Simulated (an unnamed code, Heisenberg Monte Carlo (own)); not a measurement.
# 1 ML Ni on Rh(111), fcc site, 2 substrate layers: the spin model worked by hand

Given the computed couplings of 1 ML Ni on Rh(111), fcc site, 2 substrate layers, work out by hand what they imply, and check the program's own numbers.

Program: the unnamed code. Level of theory: PBEsol; plane-wave spin-polarised DFT, collinear, PAW, exchange couplings from one run's states; PAW set soft_1. Results are calculated unless marked as measured.

In doubt: couplings from runs with rigid moments are approximate, which bears on exchange couplings and what follows from them.

### 1. Starting point

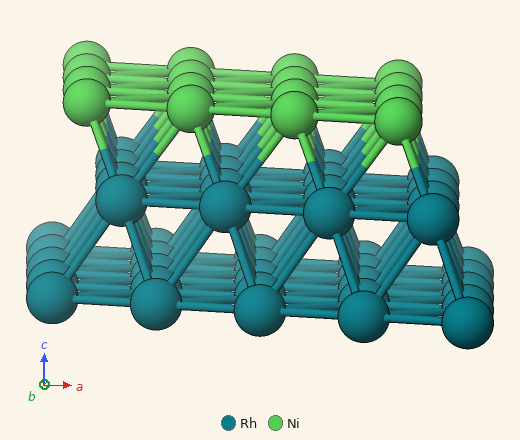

The starting structure, seen nearly edge on (rhodium blue, nickel green). 4×4×1 cells are drawn. Some periodic images of atoms are drawn too.

The cell holds 3 atoms: 2 Rh and 1 Ni. Cell: a = 2.684 Å, b = 2.684 Å, c = 18.257 Å, α = 90.0°, β = 90.0°, γ = 120.0°. pseudomorphic film on a typed substrate lattice, hard-sphere layer spacings, unrelaxed, 14 A of vacuum. Vacuum lies along c.

### 2. What the run gave

The input, input.yaml:

```yaml
crystal:
  lattice:
    - [2.683965, 0.0, 0.0]
    - [-1.341983, 2.324382, 0.0]
    - [0.0, 0.0, 18.256736]
  atoms:
    - { symbol: Rh, position: [0.0, 0.0, 0.38342] }
    - { symbol: Rh, position: [0.666667, 0.333333, 0.503455] }
    - { symbol: Ni, position: [0.333333, 0.666667, 0.61658], spin: 0.7 }
magnetization:
  spin_polarized: true
kpoints:
  mp_grid: { grid: [14, 14, 1] }
  band_path:
    path:
      - [0.0, 0.0, 0.0]
      - [0.4999999665, -7.95e-08, 0.0]
      - [0.333333311, 0.3333332762, 0.0]
      - [0.0, 0.0, 0.0]
    npoints: 11
hamiltonian:
  xc: pbesol
  pseudopotentials: { kind: paw, paw: { folder: soft_1 }, xc_functional: pbe }
scf:
  occupations: { method: fermi_dirac, width: 0.1 }
  lower_state_search: "off"
output:
  write_bands: true
  eigenstates:
    nscf_kmesh: { grid: [22, 22, 1] }
    top_band: c52
    exchange_couplings: { magnetic: [{ species: Ni }] }
checkpoint:
  read: ground.run
```

Run with:

```bash
$ dft run input.yaml --threads 4 --pin off --max-ram 8192MiB --backend cpu --events-out ev --progress --plain --runs-dir out
```

Numbers of over 12 decimals in the logs are rounded to 6 here.

The log of the run:

```text
[...]
k-point 0 ↑: bands = [... 22 lower, 1.7964, 2.6221, 2.6221, 3.0555, 3.0555, 3.2477, 3.9595, 3.9595, ... 2 higher]
  k-point 1 ↑: bands = [... 22 lower, 1.8489, 2.4586, 2.5881, 2.7710, 3.0469, 3.3260, 3.8489, 3.9657, ... 2 higher]
  k-point 2 ↑: bands = [... 22 lower, 2.0304, 2.1352, 2.4660, 2.5341, 3.0327, 3.0761, 3.9758, 4.5209, ... 2 higher]
  k-point 23 ↓: bands = [... 22 lower, 2.7404, 3.1528, 3.7035, 3.8611, 4.1449, 8.5629, 9.2783, 10.6216, ... 2 higher]
[key lines of the parts left out:]
SCF converged after 3 iterations
Magnetization: 1.0263 μB (26.5132 up, 25.4868 down)
Free energy (F): -18480.527274 eV
Fermi energy:    3.735858 eV
```

Wall time 3.2 min (4 threads of Arm Neoverse V2, shared host); peak memory 2 GiB; 13 min of CPU time.

This run about the ferromagnetic state, at constrained moments, gave the couplings below. The convention is E = −Σ J_ij e_i·e_j over ordered pairs of unit vectors, so every pair counts twice and J > 0 favours parallel moments. The Ni atoms that carry the moments see the same couplings, so one of them stands for all; s is +1 for neighbours whose moment is parallel in this state and −1 for opposed ones.

```
distance (Å)  neighbours z   s  J (meV)
        2.68             6  +1     6.04
        4.65             6  +1   -0.225
        5.37             6  +1    0.553
```

Shells beyond 5.37 Å are left out: from this cut on the running sum stays, over the next shells, within 2.5 % of the sum out to 7.1 Å, so closeness to the program's value is partly built in; the exercise shows the formula.

### 3. Mean-field temperature

In mean field each spin sees h = 2 J₀ m along its own direction, with J₀ = Σ z s J (the 2 comes from counting each pair twice). For classical unit spins m = coth x − 1/x with x = h/k_BT, which is x/3 for small x, so order sets in at k_BT = 2 J₀/3.

| distance (Å) | z × s × J | term (meV) | running J₀ (meV) | 2 J₀/3k_B (K) |
| --- | --- | --- | --- | --- |
| 2.68 | 6 × (+1) × (6.04) | 36.2 | 36.2 | 280 |
| 4.65 | 6 × (+1) × (-0.225) | -1.35 | 34.9 | 270 |
| 5.37 | 6 × (+1) × (0.553) | 3.32 | 38.2 | 296 |

With k_B = 0.08617 meV/K: T = 2 × 38.21 / (3 × 0.08617) = 296 K. The program, summing all shells, gives 297 K.

### 4. A magnon energy

A small precession e_i ∝ exp(iq·R_i) about the ferromagnet obeys ħω(q) = (2g/μ)[J(0) − J(q)], without damping, with g = 2, μ = 1.021 the moment in Bohr magnetons that a rotation carries, and J(q) = Σ J cos(q·R). At the point K, q = (0.333, 0.333, 0.000) in fractions of the reciprocal vectors:

| distance (Å) | z | Σ cos(q·R) | (z − Σ cos) × J (meV) |
| --- | --- | --- | --- |
| 2.68 | 6 | -3.00 | 54.4 |
| 4.65 | 6 | 6.00 | -1.8e-7 |
| 5.37 | 6 | -3.00 | 4.98 |

The sum is 59.3 meV, so ħω = 4 × 59.34 / 1.021 = 233 meV. The program's branch has 231 meV there.

### 5. Summary of results

| Quantity | Value |
| --- | --- |
| J₀ from the table | 38.2 meV |
| mean-field temperature by hand | 296 K |
| mean-field temperature of the program | 297 K |
| magnon at K, by hand and by the program | 233 and 231 meV |

The table gives J₀ = 38.2 meV and a mean-field temperature of 296 K, 0.39 % from the program's value. Summed by distance, the neighbours at 2.68 Å support the order most, with 36.2 meV.

What this leaves open: Isotropic couplings in fewer than three dimensions give no order above 0 K, so the mean-field number is a scale of the couplings and no transition. In sibling runs with other settings (the kind of rotation and strain; 1 of 5 at rigid moments) the mean-field temperature, where this order stays the lowest by its couplings, runs from 222 to 298 K. This exercise is set only for crystals whose listed pairs give the program's mean-field value within 4 %, so that agreement is no test of the method. Temperatures are for classical spins of fixed length. Moments collapsed or turned in other starts, so a Heisenberg model is a rough guide here. The program's own search for lower states was off in the run that this rests on.

[Logs and program files are shortened in this print: banners, set-up blocks, solver, clock and traceback lines can be left out without a mark of their own.]

[Logs are printed without paths, hosts, clocks, repeated set-up lines and the standing remarks that a program may print on its own settings, such as how far it seeks lower states.]

[Hosts, paths, dates, database ids (printed as entryN), source tags and the programs' standing remarks are cut or masked in the printed files.]

[Where a cell is said to come from a database of computed structures, the database is the Materials Project.]
